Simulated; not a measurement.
# Calculations on CH5Al

Part 1: Relaxation

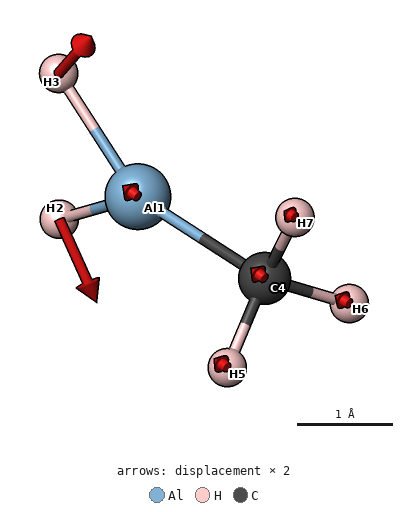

This is a relaxation of CH$_{5}$Al. The starting structure is drawn; red arrows show the displacements, 2 times their true length. The two geometries are superimposed by the best rigid fit.

Style: ball-and-stick. Shown from a free direction.

The run was meant to prepare an end point of a later path (reaction) calculation, from a guessed geometry; whether the relaxed structure still is that end point isn't judged here.

All numbers below come from an electronic-structure code, RKS CAM-B3LYP/def2-SVP.

Input file:
```yaml
crystal:
  periodic: [false, false, false]
  atoms:
    - { symbol: Al, position_ang: [0.116575, 0.00074, 0.061839] }
    - { symbol: H, position_ang: [0.66753, -0.000736, 1.506389] }
    - { symbol: H, position_ang: [1.645816, -0.000752, -0.1631] }
    - { symbol: C, position_ang: [-1.560926, 0.001479, -0.911714] }
    - { symbol: H, position_ang: [-2.140669, -0.908801, -0.688245] }
    - { symbol: H, position_ang: [-2.186177, 0.858704, -0.614331] }
    - { symbol: H, position_ang: [-1.40865, 0.049366, -2.000438] }
basis:
  gaussian: { orbitals: def2-SVP }
hamiltonian:
  xc: cam_b3lyp
relax:
  f_tol: 0.03
  max_steps: 50
output:
  orbitals: {}
```

Launched with:
```bash
dft run input.yaml --threads 1 --pin off --max-ram 2048MiB --backend cpu --events-out ev --progress --plain --runs-dir out
```

> Which element moves most?

Hydrogen: up to 0.49 Å, against 0.12 Å for aluminium.

> What did the optimiser do to the structure, and how much energy did it gain?

The atom that moves furthest after the best rigid fit is H2 (0.49 Å). By element the largest moves are H 0.49 Å, Al 0.12 Å, C 0.11 Å. Among the contacts that change: Al1–H2 1.546 → 1.586 Å, Al1–C4 1.940 → 1.950 Å. Among the angles between lasting bonds that change: H2–Al1–H3 77.5° → 118.6°, H2–Al1–C4 141.0° → 119.8°, H3–Al1–C4 141.5° → 121.6°. The energy falls by 21.8 kcal/mol in 5 geometry steps. The largest force component goes from 1.9 to 0.028 eV/Å.

Part 2: Relaxation

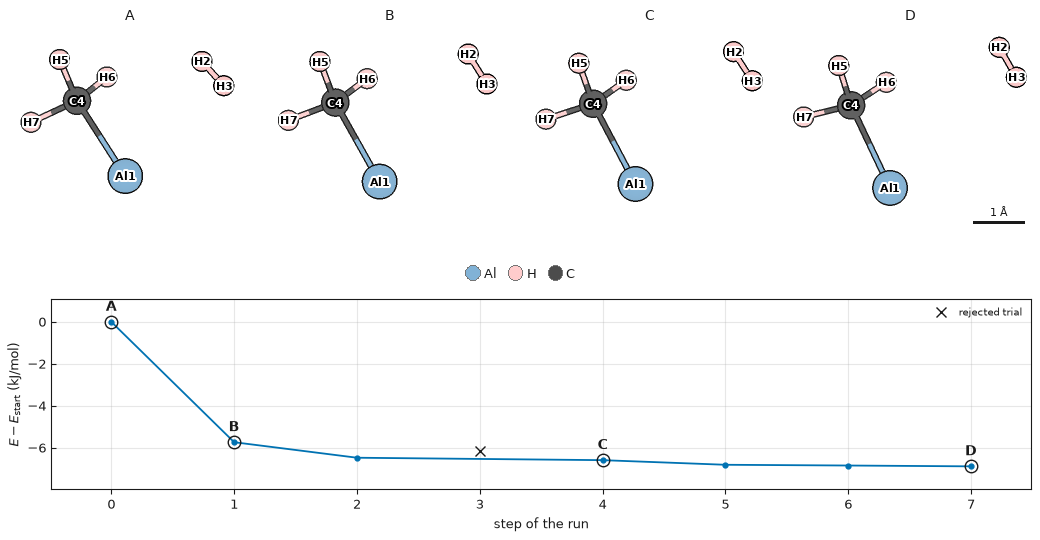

Frames of a relaxation of CH5Al, marked on the history of the run. A ball-and-stick model, seen at a tilt.

The run was meant to prepare an end point of a later path (reaction) calculation, from a guessed geometry; whether the relaxed structure still is that end point isn't judged here.

Level of theory: RKS CAM-B3LYP/def2-SVP.

The input:
```yaml
crystal:
  periodic: [false, false, false]
  atoms:
    - { symbol: Al, position_ang: [0.388005, 0.103477, -1.592635] }
    - { symbol: H, position_ang: [0.610212, -0.073361, 1.157325] }
    - { symbol: H, position_ang: [1.310621, 0.006993, 1.008653] }
    - { symbol: C, position_ang: [-1.493021, 0.004928, -0.92623] }
    - { symbol: H, position_ang: [-1.725489, -0.918328, -0.363987] }
    - { symbol: H, position_ang: [-1.789595, 0.858001, -0.2884] }
    - { symbol: H, position_ang: [-2.167234, 0.01829, -1.804326] }
basis:
  gaussian: { orbitals: def2-SVP }
hamiltonian:
  xc: cam_b3lyp
relax:
  f_tol: 0.03
  max_steps: 50
```

Launched with:
```bash
dft run input.yaml --threads 1 --pin off --max-ram 2048MiB --backend cpu --events-out ev --progress --plain --runs-dir out
```

Q: What happens along the run?

A: The largest move after the best rigid fit is that of H2, 0.46 Å. Largest moves by element: H 0.46 Å, Al 0.41 Å, C 0.16 Å. Near-neighbour distances that change, for instance: H2–H3 0.721 → 0.763 Å, Al1–C4 1.998 → 1.992 Å. Bond angles that change, for instance: Al1–C4–H7 107.9° → 111.6°. The energy falls by 6.88 kJ/mol in 6 accepted moves (7 points after the start). The largest force component goes from 1.7 to 0.015 eV/Å. The line search rejected the trial step at point 3 of the run, counted from 0. The forces were under the threshold at step 4 (counted from 0), but the run went on from there. The run took 9.6 s on 1 thread of Arm Neoverse V2, with other jobs on the host, peak memory 0.11 GiB. From step 0 to 1: H2 moves most (0.19 Å), energy −5.73 kJ/mol. From step 1 to 4: H3 moves most (0.14 Å), energy −0.85 kJ/mol. From step 4 to 7: H2 moves most (0.15 Å), energy −0.30 kJ/mol.

| step | E − E(0), kJ/mol | largest force component, eV/Å | note |
| --- | --- | --- | --- |
| 0 | 0.00 | 1.6957 |  |
| 1 | -5.73 | 0.2329 |  |
| 2 | -6.47 | 0.0659 |  |
| 3 | -6.13 | 0.1342 | rejected |
| 4 | -6.59 | 0.0245 |  |
| 5 | -6.81 | 0.0748 |  |
| 6 | -6.84 | 0.0711 |  |
| 7 | -6.88 | 0.0151 |  |

Limits of the set-up: the start holds two separate molecules, 2.8 Å apart at their closest, whose relative position is a soft coordinate and is computed without a dispersion correction.

Part 3: Path

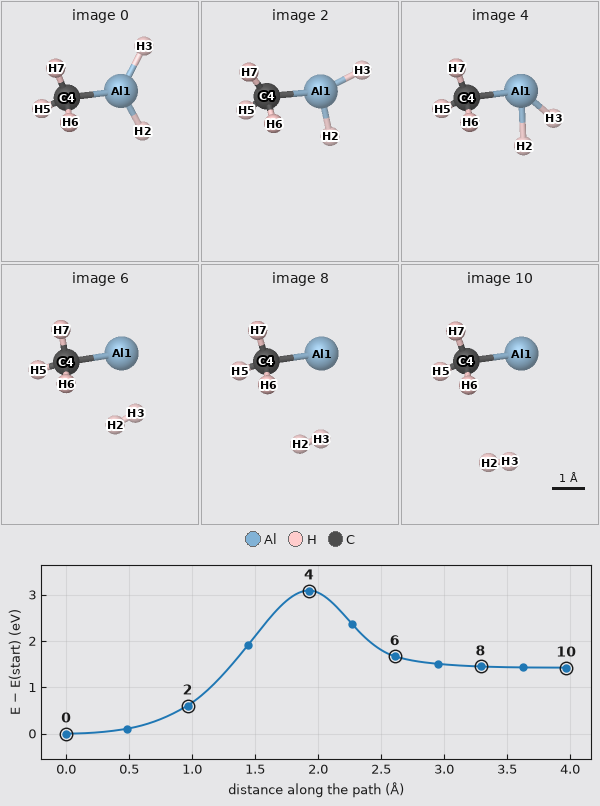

NEB run on CH₅Al. Images are numbered from 0 (start) to 10 (end). Style: ball-and-stick. Shown at a tilt.

Theory: RKS CAM-B3LYP/def2-SVP. Run with 9 movable images; climbing image; force threshold 0.05 eV/Å; iteration limit 60; starting path through a guess of the saddle point.

### Read off the barrier and say what moves.

Breaking: Al1–H2 (1.59 → 1.81 at the top → 3.59 Å), Al1–H3 (1.59 → 1.58 at the top → 3.49 Å). Forming: H2–H3 (2.73 → 1.31 at the top → 0.76 Å). Forward barrier 3.09 eV, backward barrier 1.67 eV, with image 4 at the top; the reaction energy is +1.42 eV. The band converged in 13 iterations, with a climbing image at the top. At the top, the vibrational analysis gives one imaginary mode (1413i cm⁻¹), as a transition state must have.

Cost: 2.2 min on 1 thread of Arm Neoverse V2, with other jobs on the host, peak memory 0.11 GiB.
